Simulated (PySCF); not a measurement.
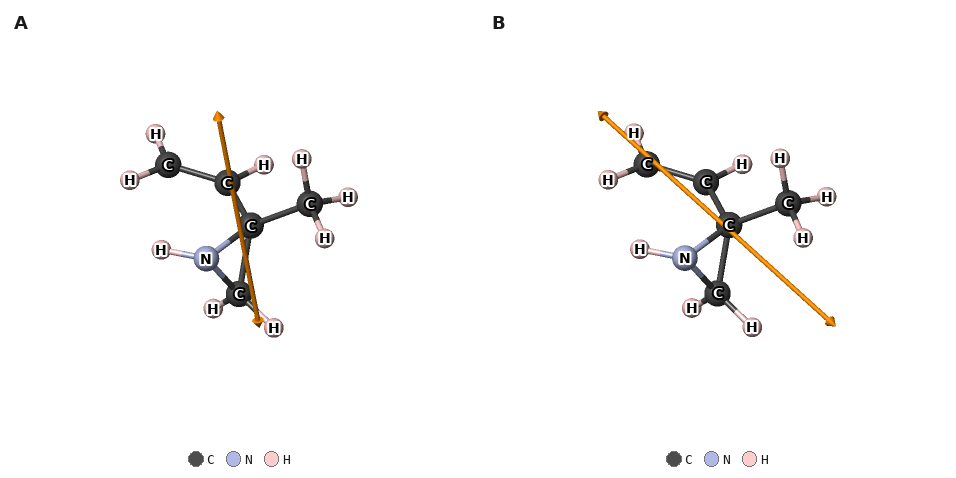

The double arrows show the directions of two transition dipoles from the ground state (lengths mean nothing). The computed structure is the end point of a PBE0-D3(BJ)/def2-SVP optimisation. No frequency run is at hand to confirm it as a minimum. Method: TDDFT PBE0/6-31+G*, vertical, gas phase, core orbitals frozen in the response (PySCF 2.14.0).

Question. One belongs to singlet state 1 and one to singlet state 2. Which is which?

Answer. A: state 2, 6.25 eV (198 nm), oscillator strength 0.042, mainly HOMO → LUMO+1 (weight 0.89).
B: state 1, 5.85 eV (212 nm), oscillator strength 0.12, mainly HOMO → LUMO (weight 0.92).

The TDDFT PBE0/6-31+G* run behind this (15 atoms in its input) needed 14 s (wall time) on one thread (processor not recorded).
